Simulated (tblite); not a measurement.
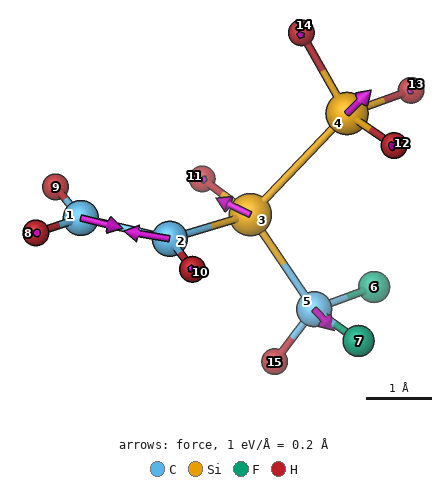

Starting geometry of C₃H₈F₂Si₂ (charge +1, multiplicity 2) with the computed forces as purple arrows. The picture is a ball-and-stick view, seen at a tilt.

The calculation used GFN2-xTB geometry optimisation, gas phase in tblite. 

Question: Is this structure relaxed? If not, where do the atoms go?

Answer: It isn't relaxed: the largest force vector, on C2, is 3.72 eV/Å. The final displacements have little in common with the starting forces (cosine between the two patterns 0.24). Over 100 geometry steps the energy falls by 0.852 eV. H9 moves most after the best rigid fit: 0.48 Å. Largest moves by element: H 0.48 Å, F 0.46 Å, Si 0.41 Å, C 0.22 Å. Near-neighbour distances that change, for instance: Si3–Si4 2.291 → 2.753 Å, Si3–C5 1.832 → 1.950 Å, C1–C2 1.421 → 1.333 Å, Si3–H11 1.496 → 1.459 Å. Among the angles between lasting bonds that change: C2–Si3–H11 106.9° → 126.9°, H12–Si4–H13 108.8° → 118.5°, H12–Si4–H14 107.1° → 116.8°. Among other motions, groups turn about C2–Si3 by about 25°. The run took 0.6 s on 1 thread of Arm Neoverse V2 (shared host).
